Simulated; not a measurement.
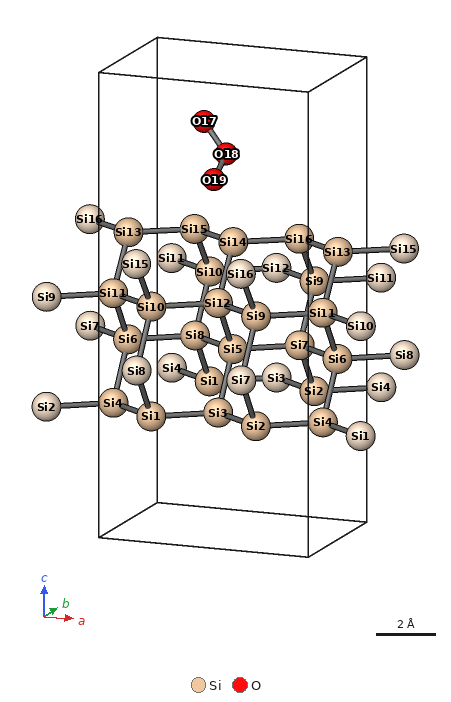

*The structure as given in the input (ball-and-stick view of the cell of the calculation, with the vacuum cut short, seen slightly off an axis; neighbours outside the cell are drawn fainter; atoms are numbered from 1 in the order of the input).*

# Si16O3: geometry relaxation (part 1 of 4)

System: Si16O3 (slab, 19 atoms in the cell).
Method: DFT PBE+D3(BJ), scalar-relativistic, plane waves, PAW, no spin polarisation.

The structure derives from an entry of the Crystallography Open Database. The input holds or restrains some coordinates. It belongs to a series of runs on one base structure; here: 1 O3 a cell, tilted, over a bridge Si-Si site. Figures and captions count atoms from 1; the log counts them from 0 in places.

**The input**
```yaml
crystal:
  lattice:
    - [7.6671877208, 0.0, 0.0]
    - [0.0, 5.42152043, 0.0]
    - [0.0, 0.0, 25.4333907906]
  atoms:
    - { symbol: Si, position: [0.25, 0.0, 0.3145471269] }
    - { symbol: Si, position: [0.75, 0.0, 0.3145471269] }
    - { symbol: Si, position: [0.5, 0.25, 0.3145471269] }
    - { symbol: Si, position: [0.0, 0.25, 0.3145471269] }
    - { symbol: Si, position: [0.5, 0.5, 0.3899124978] }
    - { symbol: Si, position: [0.0, 0.5, 0.3899124978] }
    - { symbol: Si, position: [0.75, 0.75, 0.3899124978] }
    - { symbol: Si, position: [0.25, 0.75, 0.3899124978] }
    - { symbol: Si, position: [0.75, 0.0036677789, 0.4657796535] }
    - { symbol: Si, position: [0.25, 0.0036677789, 0.4657796535] }
    - { symbol: Si, position: [0.0, 0.2463322211, 0.4657796535] }
    - { symbol: Si, position: [0.5, 0.2463322211, 0.4657796535] }
    - { symbol: Si, position: [0.0, 0.5080634466, 0.5370880443] }
    - { symbol: Si, position: [0.5, 0.5080634466, 0.5370880443] }
    - { symbol: Si, position: [0.25, 0.7419365534, 0.5370880443] }
    - { symbol: Si, position: [0.75, 0.7419365534, 0.5370880443] }
    - { symbol: O, position: [0.2647058454, 0.8512699197, 0.6803249422] }
    - { symbol: O, position: [0.3801515422, 0.816359439, 0.6404128436] }
    - { symbol: O, position: [0.375, 0.625, 0.6141520904] }
basis:
  ecutwfc: 420
kpoints:
  mp_grid: { grid: [2, 3, 1] }
hamiltonian:
  xc: pbe
  dispersion: d3bj
scf:
  occupations: { method: gaussian, width: 0.05 }
output:
  forces: true
  eigenvalues: true
  write_density: true
  write_potential: true
  elf: true
  volumetric_format: npy
relax:
  adjacent_minimum: "off"
  f_tol: 0.04
  max_steps: 100
  constraints: [{ sites: [0, 1, 2, 3, 4, 5, 6, 7] }]
efield:
  axis: 3
  dipole_correction: true
  ramp_width: 0.04
```

Launch command:
```bash
dft run input.yaml --threads 2 --pin off --max-ram 5120MiB --backend cpu --events-out ev --progress --plain --runs-dir out
```

**The program's output**
```
Engine: dft, x86_64-unknown-linux-gnu
Pseudopotentials: kind: paw
Pseudopotential: Si, paw, valence charge 4, recommended cutoff 420 eV (normal), Si.paw
Pseudopotential: O, paw, valence charge 6, recommended cutoff 420 eV (normal), O.paw
Functional definition: PBE
  parameter kappa = 0.804
  parameter beta = 0.06672455060314922
  exchange = pbe_x(kappa = kappa, mu = beta*pi^2/3)
  correlation = pbe_c(beta = beta)
Crystal: 19 atoms, lattice volume = 1057.210 Å³
Basis set: ecut = 420 eV, 20615 PW (Γ), exchange–correlation on 108×80×360 points (8 copies of the dense FFT grid, shifted against one another)
Bands: 60, of which v1, the nominal top of the filled ones, is band 41 counted from 1 (40 counted from 0)
Symmetry: 1 space group operations
Space group: P1 (ITA 1), of the structure as read, at distance tolerance 1.0e-4 Å
k-points: 4 of 6 (time reversal used)
Non-local potential: Si, projectors of the file, l = 0: 2, l = 1: 2, l = 2: 2
Non-local potential: O, projectors of the file, l = 0: 2, l = 1: 2, l = 2: 1
PAW form: soft (Blöchl's): semilocal exchange-correlation on the pseudo side does not see the compensation charge
PAW one-centre angular grid: Si, 110 points (default); XC on 64 Gauss nodes
PAW one-centre angular grid: O, 110 points (default); XC on 64 Gauss nodes
Initial density: superposition of atomic densities (neutral atoms: chi_scale 0, normalization atom), corrected by the library's trained network
Initial wavefunctions: pseudopotential atomic-orbital guess
Functional: x = pbe(κ = 0.804, μ = 0.2195149727645171), c = pbe(β = 0.06672455060314922)
SCF iter   1: F=—  HF=-11861.706138 eV  |F-HF|=—  |Δ(HF+E_count)|=         —  Δρ=1.54e-2  dr2=7.08e0  ethr=1.77e-3  p=-0.253 e·Å  D=-4.33e-2 V/Å  ΔV_dip=1.10 eV  dr2_dipole=2.08e0  V_vac-E_F(+/−)=6.02/4.92 eV  ⟨swp⟩=7.8  Hψ=1280  notcnv=0  defer=21
efield: sawtooth ramp at fractional position 0.9774 (placed from the atoms, in the widest stretch of the axis that holds none; the zero of the levels goes with the place), width 0.0400; the density the first Hamiltonian is built on has a dipole p = -0.253 e·Å; the dipole correction subtracts the counter field D = -4.33e-2 V/Å, which shifts the + side's vacuum level by +1.10 eV against the − side's; the planar-averaged density in the ramp window peaks in size at 3.3e-6 e/Å³
preconditioner: auto → LDOS  [insulator: Δε(μ)=0.076 eV  Ē_g=7.711 eV  σ=0.050 eV  W_gap=0.58  n_scr=108 (ndim 8)  ℏωp=10.1 eV  f_vac=0.572  D(μ)=13.41/eV (n_scr^D=68)  ε∞_Penn≈2.7  β→1.0]
SCF iter   2: F=—  HF=-11861.373602 eV  |F-HF|=—  |Δ(HF+E_count)|=   3.33e-1  Δρ=1.31e-2  dr2=4.44e0  ethr=1.77e-3  p=-0.393 e·Å  D=-6.72e-2 V/Å  ΔV_dip=1.71 eV  dr2_dipole=1.70e0  V_vac-E_F(+/−)=6.53/4.82 eV  ⟨swp⟩=2.0  Hψ=320  notcnv=0  defer=44
SCF iter   3: F=—  HF=-11861.423271 eV  |F-HF|=—  |Δ(HF+E_count)|=   4.97e-2  Δρ=4.45e-3  dr2=4.46e-1  ethr=1.77e-3  p=-0.345 e·Å  D=-5.91e-2 V/Å  ΔV_dip=1.50 eV  dr2_dipole=1.14e-1  V_vac-E_F(+/−)=6.36/4.86 eV  ⟨swp⟩=2.0  Hψ=247  notcnv=0  defer=37
SCF iter   4: F=—  HF=-11861.420983 eV  |F-HF|=—  |Δ(HF+E_count)|=   2.29e-3  Δρ=1.25e-3  dr2=2.05e-2  ethr=5.44e-4  p=-0.336 e·Å  D=-5.74e-2 V/Å  ΔV_dip=1.46 eV  dr2_dipole=5.22e-3  V_vac-E_F(+/−)=6.32/4.86 eV  ⟨swp⟩=2.0  Hψ=242  notcnv=0  defer=49
SCF iter   5: F=—  HF=-11861.423400 eV  |F-HF|=—  |Δ(HF+E_count)|=   2.42e-3  Δρ=6.91e-4  dr2=5.24e-3  ethr=2.49e-5  p=-0.345 e·Å  D=-5.90e-2 V/Å  ΔV_dip=1.50 eV  dr2_dipole=1.42e-4  V_vac-E_F(+/−)=6.35/4.85 eV  ⟨swp⟩=2.2  Hψ=250  notcnv=0  defer=53
SCF iter   6: F=—  HF=-11861.424416 eV  |F-HF|=—  |Δ(HF+E_count)|=   1.02e-3  Δρ=3.71e-4  dr2=1.15e-3  ethr=6.40e-6  p=-0.347 e·Å  D=-5.93e-2 V/Å  ΔV_dip=1.51 eV  dr2_dipole=7.91e-6  V_vac-E_F(+/−)=6.36/4.85 eV  ⟨swp⟩=2.0  Hψ=284  notcnv=0  defer=53
SCF iter   7: F=—  HF=-11861.425248 eV  |F-HF|=—  |Δ(HF+E_count)|=   8.33e-4  Δρ=2.29e-4  dr2=4.40e-4  ethr=1.40e-6  p=-0.346 e·Å  D=-5.93e-2 V/Å  ΔV_dip=1.51 eV  dr2_dipole=1.48e-5  V_vac-E_F(+/−)=6.36/4.85 eV  ⟨swp⟩=2.5  Hψ=290  notcnv=0  defer=53
SCF iter   8: F=—  HF=-11861.425624 eV  |F-HF|=—  |Δ(HF+E_count)|=   3.76e-4  Δρ=9.86e-5  dr2=9.46e-5  ethr=5.37e-7  p=-0.347 e·Å  D=-5.94e-2 V/Å  ΔV_dip=1.51 eV  dr2_dipole=1.92e-6  V_vac-E_F(+/−)=6.36/4.85 eV  ⟨swp⟩=2.5  Hψ=340  notcnv=0  defer=53
SCF iter   9: F=-11861.425683 eV  HF=-11861.425704 eV  |F-HF|=2.13e-5  |Δ(HF+E_count)|=   8.04e-5  Δρ=3.36e-5  dr2=2.58e-5  ethr=4.88e-8  p=-0.347 e·Å  D=-5.94e-2 V/Å  ΔV_dip=1.51 eV  dr2_dipole=8.64e-6  V_vac-E_F(+/−)=6.36/4.85 eV  ⟨swp⟩=28.2  Hψ=3211  notcnv=0
WARN: dispersion: an atom stands within reach of a switch of its C6 between two reference coordination numbers of its element: through that C6 alone, e_disp changes by 0.025 eV or more while the distances to its neighbours run over a stretch of 0.05 Å that contains this geometry (sites counted from 0 in the run's list of atoms or, in a supercell that it derives, in that cell's: here a list of 19) — site 14 (Si): coordination number 3.464 (about 3.31 to 3.62 with every neighbour 0.05 Å farther or nearer), switch near 3.404 between the references 3.868 (weight 0.61) and 2.941 (weight 0.39), e_disp changing by some 0.03 eV. This is how the published method behaves, and the energy and the forces stay consistent. Where you compare this geometry's total energy with another's, compare their components.e_disp too, and, where the geometries are yours to choose, keep both on one side of the switch, which a site's coordination number tells: a relaxation that ends in reach of it can search the other side under relax.adjacent_minimum: search, except where no move that the cell, the constraints and the symmetry allow carries the atom there
SCF 1 converged in 9 iterations: F = -11861.425683 eV  dr2 = 2.58e-5
  greatest PAW one-centre occupation: 0.884 electrons in one spin orbital (limit 2), on the O atom at site 16 (counted from 0), in its partial waves of l = 0
relax step   1: F+E_penalty+E_count = -11861.42568306 eV  Δ(F+E_penalty+E_count) = +0.000e0 eV  max|allowed force component| = 5.243e0 eV/Å  Δτ_max = 0.0000 Å  (9 SCF iters, dr2 threshold 4.00e-5 eV, accepted)
Initial density: handed on by an earlier stage of this run
Initial wavefunctions: those handed on with the density
iter 1 solved again at ethr=9.49e-4 eV; its pass at ethr=3.10e-3 eV (dr2=7.78e-1 eV) is discarded
SCF iter   1: F=—  HF=-11862.209866 eV  |F-HF|=—  |Δ(HF+E_count)|=         —  Δρ=1.09e-2  dr2=8.48e-1  ethr=9.49e-4  p=-0.347 e·Å  D=-5.94e-2 V/Å  ΔV_dip=1.51 eV  dr2_dipole=2.18e-1  V_vac-E_F(+/−)=6.38/4.86 eV  ⟨swp⟩=1.0  Hψ=914  notcnv=0  defer=35
efield: sawtooth ramp at fractional position 0.9774 (handed on by an earlier solve), width 0.0400; the density the first Hamiltonian is built on has a dipole p = -0.347 e·Å; the dipole correction subtracts the counter field D = -5.94e-2 V/Å, which shifts the + side's vacuum level by +1.51 eV against the − side's; the planar-averaged density in the ramp window peaks in size at 3.3e-7 e/Å³
eigensolver tolerance schedule calibrated: the retry pair's looser diagonalisation under-reported the residual by θ = 0.08 (0.16/decade); ethr = c·dr2/N_el runs at the constant in force after the calibration composes with the one it found (an armed cap, an earlier calibration), c = 3.8e-2
preconditioner: auto → LDOS  [metal: Δε(μ)=0.049 eV  Ē_g=7.634 eV  σ=0.050 eV  W_gap=0.45  n_scr=108 (ndim 8)  ℏωp=10.1 eV  f_vac=0.573  D(μ)=15.35/eV (n_scr^D=80)  β→1.0]
SCF iter   2: F=—  HF=-11862.110477 eV  |F-HF|=—  |Δ(HF+E_count)|=   9.94e-2  Δρ=4.25e-3  dr2=1.51e-1  ethr=3.96e-4  p=-0.374 e·Å  D=-6.40e-2 V/Å  ΔV_dip=1.63 eV  dr2_dipole=3.87e-2  V_vac-E_F(+/−)=6.45/4.83 eV  ⟨swp⟩=2.8  Hψ=376  notcnv=0  defer=40
SCF iter   3: F=—  HF=-11862.110178 eV  |F-HF|=—  |Δ(HF+E_count)|=   2.99e-4  Δρ=1.01e-3  dr2=1.03e-2  ethr=7.06e-5  p=-0.369 e·Å  D=-6.31e-2 V/Å  ΔV_dip=1.61 eV  dr2_dipole=7.25e-4  V_vac-E_F(+/−)=6.45/4.84 eV  ⟨swp⟩=2.2  Hψ=440  notcnv=0  defer=52
SCF iter   4: F=—  HF=-11862.112227 eV  |F-HF|=—  |Δ(HF+E_count)|=   2.05e-3  Δρ=6.39e-4  dr2=6.68e-3  ethr=4.81e-6  p=-0.373 e·Å  D=-6.39e-2 V/Å  ΔV_dip=1.62 eV  dr2_dipole=1.47e-3  V_vac-E_F(+/−)=6.46/4.84 eV  ⟨swp⟩=2.0  Hψ=369  notcnv=0  defer=52
SCF iter   5: F=—  HF=-11862.112660 eV  |F-HF|=—  |Δ(HF+E_count)|=   4.33e-4  Δρ=4.65e-4  dr2=1.70e-3  ethr=3.12e-6  p=-0.374 e·Å  D=-6.39e-2 V/Å  ΔV_dip=1.63 eV  dr2_dipole=6.22e-5  V_vac-E_F(+/−)=6.47/4.84 eV  ⟨swp⟩=2.8  Hψ=350  notcnv=0  defer=52
SCF iter   6: F=—  HF=-11862.112809 eV  |F-HF|=—  |Δ(HF+E_count)|=   1.49e-4  Δρ=2.63e-4  dr2=6.90e-4  ethr=7.93e-7  p=-0.374 e·Å  D=-6.40e-2 V/Å  ΔV_dip=1.63 eV  dr2_dipole=3.18e-5  V_vac-E_F(+/−)=6.47/4.84 eV  ⟨swp⟩=2.2  Hψ=361  notcnv=0  defer=52
SCF iter   7: F=—  HF=-11862.113098 eV  |F-HF|=—  |Δ(HF+E_count)|=   2.89e-4  Δρ=1.69e-4  dr2=3.61e-4  ethr=3.23e-7  p=-0.374 e·Å  D=-6.41e-2 V/Å  ΔV_dip=1.63 eV  dr2_dipole=4.47e-5  V_vac-E_F(+/−)=6.47/4.84 eV  ⟨swp⟩=2.2  Hψ=361  notcnv=0  defer=52
SCF iter   8: F=-11862.113203 eV  HF=-11862.113195 eV  |F-HF|=8.37e-6  |Δ(HF+E_count)|=   9.75e-5  Δρ=8.13e-5  dr2=9.64e-5  ethr=4.67e-8  p=-0.375 e·Å  D=-6.41e-2 V/Å  ΔV_dip=1.63 eV  dr2_dipole=1.96e-5  V_vac-E_F(+/−)=6.47/4.84 eV  ⟨swp⟩=25.5  Hψ=2891  notcnv=0
WARN: dispersion: an atom stands within reach of a switch of its C6 between two reference coordination numbers of its element: through that C6 alone, e_disp changes by 0.025 eV or more while the distances to its neighbours run over a stretch of 0.05 Å that contains this geometry (sites counted from 0 in the run's list of atoms or, in a supercell that it derives, in that cell's: here a list of 19) — site 14 (Si): coordination number 3.451 (about 3.31 to 3.60 with every neighbour 0.05 Å farther or nearer), switch near 3.404 between the references 3.868 (weight 0.59) and 2.941 (weight 0.41), e_disp changing by some 0.03 eV. This is how the published method behaves, and the energy and the forces stay consistent. Where you compare this geometry's total energy with another's, compare their components.e_disp too, and, where the geometries are yours to choose, keep both on one side of the switch, which a site's coordination number tells: a relaxation that ends in reach of it can search the other side under relax.adjacent_minimum: search, except where no move that the cell, the constraints and the symmetry allow carries the atom there
SCF 2 converged in 8 iterations: F = -11862.113203 eV  dr2 = 9.64e-5
[... from here on the iterations of each SCF are left out, up to the last one ...]
relax step   2: F+E_penalty+E_count = -11862.11320340 eV  Δ(F+E_penalty+E_count) = -6.875e-1 eV  max|allowed force component| = 3.091e0 eV/Å  Δτ_max = 0.1947 Å  (8 SCF iters, dr2 threshold 1.00e-4 eV, accepted)
[... from here on the SCF iterations and repeated set-up lines of each step are left out, up to the last step ...]
SCF 3 converged in 8 iterations: F = -11862.386733 eV  dr2 = 4.24e-5
relax step   3: F+E_penalty+E_count = -11862.38673311 eV  Δ(F+E_penalty+E_count) = -2.735e-1 eV  max|allowed force component| = 2.460e0 eV/Å  Δτ_max = 0.1947 Å  (8 SCF iters, dr2 threshold 1.00e-4 eV, accepted)
SCF 4 converged in 11 iterations: F = -11862.602854 eV  dr2 = 1.63e-5
relax step   4: F+E_penalty+E_count = -11862.60285448 eV  Δ(F+E_penalty+E_count) = -2.161e-1 eV  max|allowed force component| = 2.269e0 eV/Å  Δτ_max = 0.1928 Å  (11 SCF iters, dr2 threshold 1.00e-4 eV, accepted)
SCF 5 converged in 12 iterations: F = -11863.070183 eV  dr2 = 2.73e-5
relax step   5: F+E_penalty+E_count = -11863.07018257 eV  Δ(F+E_penalty+E_count) = -4.673e-1 eV  max|allowed force component| = 2.441e0 eV/Å  Δτ_max = 0.1968 Å  (12 SCF iters, dr2 threshold 1.00e-4 eV, accepted)
SCF 6 converged in 13 iterations: F = -11863.461419 eV  dr2 = 1.77e-5
relax step   6: F+E_penalty+E_count = -11863.46141865 eV  Δ(F+E_penalty+E_count) = -3.912e-1 eV  max|allowed force component| = 2.365e0 eV/Å  Δτ_max = 0.1947 Å  (13 SCF iters, dr2 threshold 1.00e-4 eV, accepted)
SCF 7 converged in 13 iterations: F = -11863.986515 eV  dr2 = 4.68e-5
relax step   7: F+E_penalty+E_count = -11863.98651487 eV  Δ(F+E_penalty+E_count) = -5.251e-1 eV  max|allowed force component| = 1.897e0 eV/Å  Δτ_max = 0.1995 Å  (13 SCF iters, dr2 threshold 1.00e-4 eV, accepted)
SCF 8 converged in 14 iterations: F = -11864.520408 eV  dr2 = 3.68e-5
relax step   8: F+E_penalty+E_count = -11864.52040755 eV  Δ(F+E_penalty+E_count) = -5.339e-1 eV  max|allowed force component| = 1.354e0 eV/Å  Δτ_max = 0.1973 Å  (14 SCF iters, dr2 threshold 1.00e-4 eV, accepted)
SCF 9 converged in 14 iterations: F = -11865.094079 eV  dr2 = 5.63e-5
relax step   9: F+E_penalty+E_count = -11865.09407926 eV  Δ(F+E_penalty+E_count) = -5.737e-1 eV  max|allowed force component| = 8.606e-1 eV/Å  Δτ_max = 0.2000 Å  (14 SCF iters, dr2 threshold 1.00e-4 eV, accepted)
SCF 10 converged in 16 iterations: F = -11865.284896 eV  dr2 = 1.33e-5
relax step  10: F+E_penalty+E_count = -11865.28489636 eV  Δ(F+E_penalty+E_count) = -1.908e-1 eV  max|allowed force component| = 1.997e0 eV/Å  Δτ_max = 0.1927 Å  (16 SCF iters, dr2 threshold 1.00e-4 eV, accepted)
SCF 11 converged in 13 iterations: F = -11865.576713 eV  dr2 = 4.73e-5
```

The PBE+D3(BJ) relaxation behind this (19 atoms in its input) took 15 min (wall time) on 2 threads of AMD EPYC 7R43 (Zen 3), with a peak memory of 1.2 GiB. The host was shared with other jobs. The program was a development build.
